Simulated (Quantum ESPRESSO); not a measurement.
# AlN [001], wurtzite: the electronic dielectric constant against strain along c

How does ε∞, from linear response (ph.x, fixed occupations, ions clamped), follow the strain along c?

Calculated with Quantum ESPRESSO 7.5, PBEsol, GBRV 1.5 ultrasoft potentials, cutoff 680 eV, Fermi–Dirac smearing 0.02 eV, k-mesh 10×10×6, no spin polarisation, no spin-orbit coupling.

```csv
strain along c (%),V (Å³/atom),ε_xx,ε_yy,ε_zz,mean,gap (eV)
−3,10.304,4.482,4.482,4.695,4.553,3.996
−2,10.358,4.488,4.488,4.701,4.559,4.034
−1,10.415,4.496,4.496,4.713,4.568,4.062
0,10.475,4.505,4.505,4.733,4.581,4.079
1,10.538,4.515,4.515,4.759,4.596,4.087
3,10.671,4.539,4.539,4.831,4.637,3.978
```

**Question.** Give the mean ε∞ and the long-wavelength refractive index at x = 2, a row left out above (x is the first column).

Least squares with ε = e0 + e1 x + e2 x² gives e0 = 4.5806, e1 = 0.014 and e2 = 0.001595. At x = 2 this is 4.615, so n = √ε = 2.148 as an average over directions. The run itself gives 4.615, so the estimate misses by 0.000, a rounding's worth.

Along the table the mean ε∞ doesn't follow the smallest gap simply. Semilocal functionals tend to give ε∞ too large, the k-mesh wasn't converged for it (a zone-centred mesh of this size overestimates it where the gap is small), and polar lattice vibrations add to the static constant, which isn't calculated here.

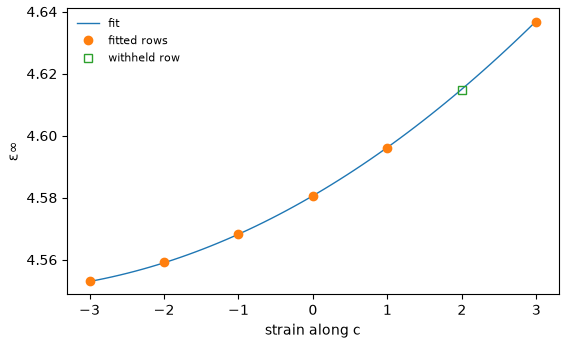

The fitted law, the rows behind it and the withheld row.

Wall times in the study that this comes from, which may hold more runs than are used here (Quantum ESPRESSO's pw.x, PBEsol, AlN, 4 atoms, k-mesh 10×10×6, cutoff 680.3 eV), all on 4 MPI ranks of Arm Neoverse V1, shared host:

| run | runs | wall time |
| --- | --- | --- |
| cell relaxation | 1 | 15 s |
| cell relaxation, bands at fixed density and linear response | 7 | 59 to 75 s each |

[Logs are printed without paths, hosts, clocks, repeated set-up lines and the standing remarks that a program may print on its own settings, such as how far it seeks lower states.]
